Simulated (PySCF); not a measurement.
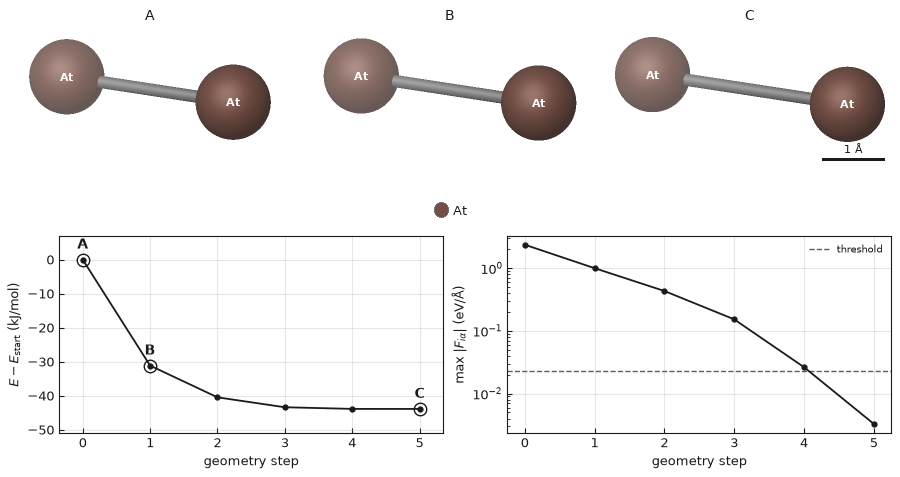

Frames of a relaxation of At2 (charge −1, multiplicity 2), marked on the history of the run. A ball-and-stick model, seen at a tilt.

The calculation used UKS B3LYP, At def2-SVP with ECP60; non-relativistic Hamiltonian with scalar-relativistic core potentials; density fitting (PySCF).

Input file:
```
mol = gto.M(atom='''
At     0.00000     0.00000     1.50000
At     0.00000     0.00000    -1.50000''',
    basis={'At': 'def2-SVP'},
    ecp={'At': 'def2-SVP'},
    charge=-1, spin=1)
mf = dft.UKS(mol, xc='B3LYP')
mf.grids.atom_grid = (50, 194)  # f atoms: at least (60, 302), unpruned
mf = mf.density_fit()  # At def2-universal-JKFIT
mf.conv_tol = 1e-08; mf.max_cycle = 55
mf.kernel(dm0)
# quasi-Newton relaxation in Cartesian coordinates to a largest gradient under 0.00045 Eh/bohr, steps kept in the point group
```

Run as
```bash
OMP_NUM_THREADS=2 python run.py
```

**What happens along the run?**

The energy falls by 43.9 kJ/mol in 5 geometry steps. The largest force component goes from 2.4 to 0.0033 eV/Å. The largest moves after the best rigid fit, 0.26 Å, are those of At1 and At2. Among the contacts that change: At1–At2 3.000 → 3.512 Å. From step 0 to 1: At atoms move most (0.10 Å), energy −31.1 kJ/mol. From step 1 to 5: At atoms move most (0.16 Å), energy −12.7 kJ/mol.

Limits of the set-up: the basis has no diffuse functions, which an anion needs.

Cost: the PySCF run behind this (2 atoms in its input) took 5.8 s on 2 threads of Arm Neoverse V2. The host was shared with other jobs, which can slow a run.
